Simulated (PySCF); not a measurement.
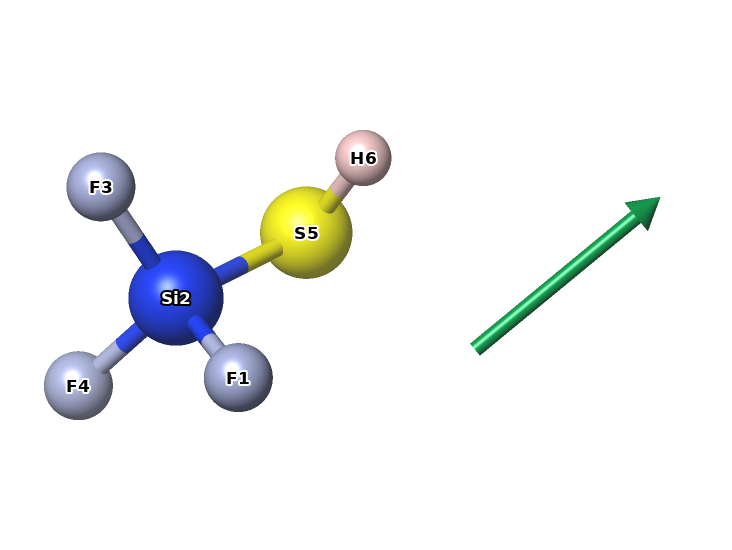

The arrow beside the molecule shows the direction of the dipole moment, from the negative to the positive end (its length means nothing). Computed geometry: PBE0-D3(BJ)/def2-SVP optimisation. No frequency run is at hand to confirm it as a minimum. Level of theory: ωB97X-D/pcSseg-1 in chloroform (IEF-PCM) (PySCF 2.14.0).

Question: How large is the dipole moment?

Answer: 2.03 D; it points from the side of F4 to the side of H6 (the outermost atoms at the two ends).

Time and hardware: the wB97X-D/pcSseg-1 NMR shielding run behind this (6 atoms in its input) took 4.4 s of wall time on one thread of Intel Xeon 6975P-C, with a peak memory of 0.49 GiB. The host was shared with other jobs.
